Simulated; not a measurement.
# BH2F3 (built from SMILES F.FBF): search for a transition state

Is there a first-order saddle for this four-centre ligand exchange, which should form B1–F6, H2–H5 and break B1–H2, H5–F6, and which two structures does it connect?

The runs use an electronic-structure code, Gaussian basis; PBE0-D4, def2-SVP first, then def2-TZVP.

129 further runs of the same task are left out: 1 that didn't finish, 128 set aside as unsound or not needed.

## 1. Where the work starts

The guess: 6 atoms, charge 0, spin multiplicity 1.

Atoms are counted from 1 here; the program's logs count them from 0.

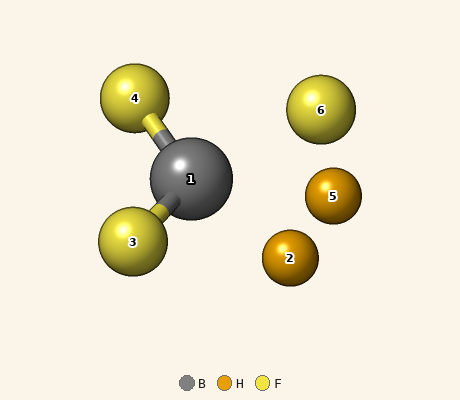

Start geometry, drawn with boron grey, hydrogen amber, fluorine yellow; atoms are numbered from 1 in the order of the file.

As a file:

```mol
BF3H2
  3D, bonds by distance, orders not assigned

  6  2  0  0  0  0  0  0  0  0999 V2000
   -0.3325   -0.2108   -0.2161 B   0  0
    0.6262    0.9150   -0.5400 H   0  0
   -0.0433   -1.3142   -0.8440 F   0  0
   -1.5508    0.2031   -0.0179 F   0  0
    0.8055    0.5918    0.3723 H   0  0
    0.4950   -0.1849    1.2458 F   0  0
  1  3  8  0
  1  4  8  0
M  END
```

Distances that are to change: B1–F6 1.68 Å, H2–H5 0.98 Å, B1–H2 1.51 Å, H5–F6 1.21 Å.

## 2. Constrained relaxation of the guess

Contents of hold/in.yaml:

```yaml
crystal:
  periodic: [false, false, false]
  atoms:
    - {symbol: B, position_ang: [-0.332500, -0.210800, -0.216100]}
    - {symbol: H, position_ang: [0.626200, 0.915000, -0.540000]}
    - {symbol: F, position_ang: [-0.043300, -1.314200, -0.844000]}
    - {symbol: F, position_ang: [-1.550800, 0.203100, -0.017900]}
    - {symbol: H, position_ang: [0.805500, 0.591800, 0.372300]}
    - {symbol: F, position_ang: [0.495000, -0.184900, 1.245800]}
basis:
  gaussian: {orbitals: def2-SVP}
hamiltonian: {xc: pbe0, dispersion: d4}
relax: {f_tol: 0.08, max_steps: 120, escape_saddle: false, constraints: [{distance: [0, 5]}, {distance: [1, 4]}, {distance: [0, 1]}, {distance: [4, 5]}]}
```

Launch:

```console
> dft run in.yaml --threads 2 --pin off --events-out ev --progress --plain --max-ram 4352MiB
```

The runs that follow: Force constants to start from; Saddle search in the small basis; Saddle search in triple zeta; Checking the order of the point; Relaxing after a step of 0.30 Å one way along the mode; Relaxing after a step of 0.30 Å the other way along the mode.

Q: Predict the outcome of this session. Wanted: imaginary mode; barrier from the start side; barrier from the end side; energy of the step; pairs that change; zero-point energy at the saddle.

As calculated:

| quantity | value |
| --- | --- |
| imaginary mode | 1214i cm⁻¹ |
| barrier from the start side | 0.913 eV |
| barrier from the end side | 2.045 eV |
| energy of the step | -1.132 eV |
| pairs that change | B1–F6 formed, H2–H5 formed, B1–H2 broken, H5–F6 broken |
| zero-point energy at the saddle | 0.758 eV |

What this shows: The point has a single imaginary mode (1214i cm⁻¹), as a transition state must. Going downhill both ways gives the intended start and end. At PBE0-D4/def2-TZVP the electronic barrier is 0.913 eV, about 36 kT at 298 K, and the step runs 1.132 eV downhill. With so stiff a mode tunnelling counts: Wigner's rough correction is a factor of 2.4 at 298 K. A step off the saddle overshot and began above it in energy, so the link to its end is likely but not proven. The ends are the nearest minima, not always the lowest complexes.

Time and hardware: 136 of the runs behind this (inputs of 2 to 6 atoms) took 0.1 to 73 s of wall time each (median 1.4 s), on 2 threads of Arm Neoverse V1. Of these: PBE0-D4/def2-TZVP relaxation (4 runs, 2 to 4 atoms), 0.15 to 6 s each; PBE0-D4/def2-SVP (2 runs, 6 atoms), 3.7 to 22 s each; PBE0-D4/def2-TZVP vibrational analysis (7 runs, 2 to 6 atoms), 0.25 to 45 s each; PBE0-D4/def2-TZVP (2 runs, 6 atoms), 28 to 73 s each. This isn't a like-for-like benchmark. The hosts were shared with other jobs. The program was a development build.
